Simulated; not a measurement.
# Silicene bilayer from above and from the side

Silicene bilayer; a = 3.844 Å in the plane. This is the relaxed structure, by r²SCAN with D4 dispersion.

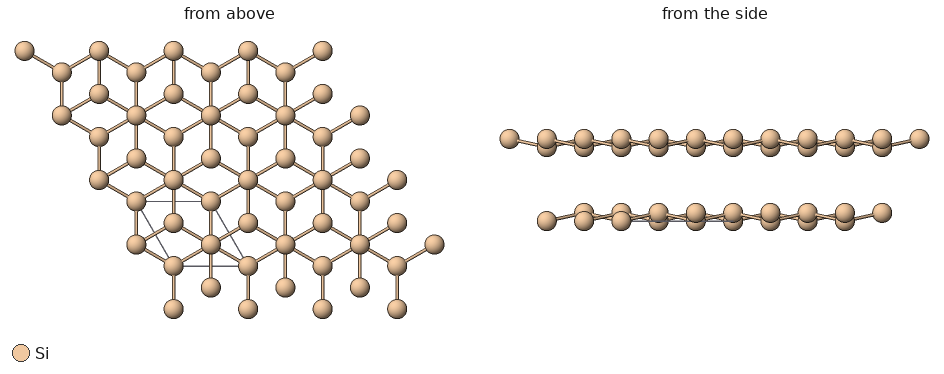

Two layers lie on one another. The gap between them, from the highest nuclei of one to the lowest of the next, measures 3.39 Å, and no bonds cross it. The closest atoms on its two sides are 4.06 Å apart. Each Si has three Si neighbours, 2.26 Å away, in a flat triangle.

Run time: 48 s on 4 threads of Arm Neoverse V1, shared host (cell relaxation, r2SCAN-D4, Si, 4 atoms, k-mesh 12×12×1, cutoff 500 eV).
